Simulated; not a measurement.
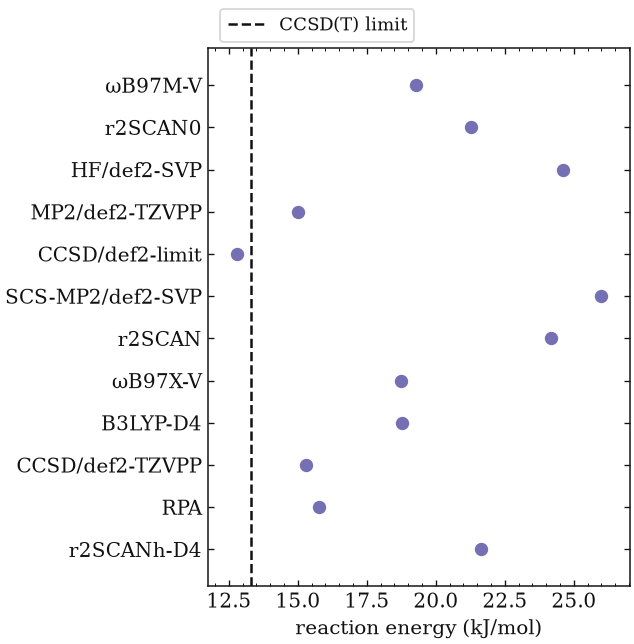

Electronic reaction energy of CH₅BO₂ (BC(O)O) + BH₂OCl (OBCl) → CH₅B₂ClO₂ (BC(O)OBCl) + H₂O (O) (SMILES in brackets) at several levels (functionals in def2-TZVPP unless a basis is named), isolated molecules at PBE0-D4 triple-zeta geometries, minima by their frequencies, no zero-point or thermal terms. The line is frozen-core CCSD(T) at the basis limit (MP2 extrapolated from triple and quadruple zeta, plus CCSD(T) less MP2 in a smaller set). RPA holds a correlation term that converges slowly with the basis, so part of the distance to the limit is basis error. No dispersion term is added to r2SCAN0 and r2SCAN. The distance of HF/def2-SVP, MP2/def2-TZVPP, SCS-MP2/def2-SVP and CCSD/def2-TZVPP to the limit includes basis error.

Q: What range do the values span, the line included?

A: From 12.8 kJ/mol (CCSD/def2-limit) to 26.0 kJ/mol (SCS-MP2/def2-SVP).

Q: Which level comes closest to the line (CCSD(T) limit), and which misses most?

A: Closest CCSD/def2-limit (12.8 kJ/mol), against 13.3 kJ/mol; farthest SCS-MP2/def2-SVP (26.0 kJ/mol).

Caveats: one conformer of each flexible molecule.
